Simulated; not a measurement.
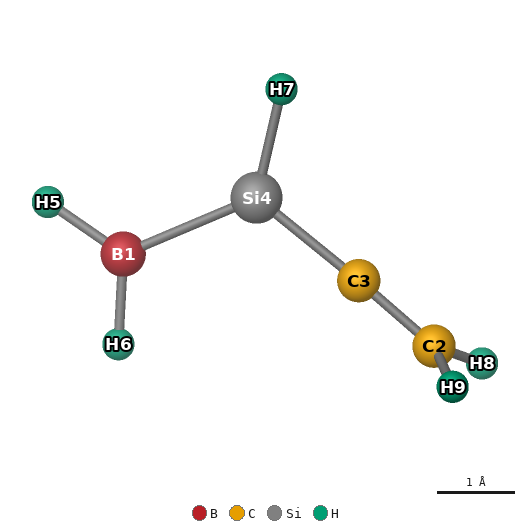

Orthographic view with a scale bar. Computed geometry: PBE0-D4/def2-TZVP optimisation. No frequency run is at hand to confirm it as a minimum.

Write Cartesian coordinates in Å in the frame of the picture: x to the right, y up, z towards the viewer, origin at the mean of the atomic positions.

```xyz
9
C2H5BSi
B   -2.09   0.26  -0.40
C    1.95  -0.94   0.26
C    0.97  -0.09   0.19
Si  -0.36   0.99   0.09
H   -3.07   0.93  -0.50
H   -2.15  -0.92  -0.62
H   -0.03   2.40   0.40
H    2.58  -1.17  -0.61
H    2.19  -1.47   1.18
```

The PBE0-D4/def2-TZVP run behind this (9 atoms in its input) took 81 s (wall time) on 2 threads of Intel Xeon at 2.5 GHz. The host was shared with other jobs. The program was a development build.
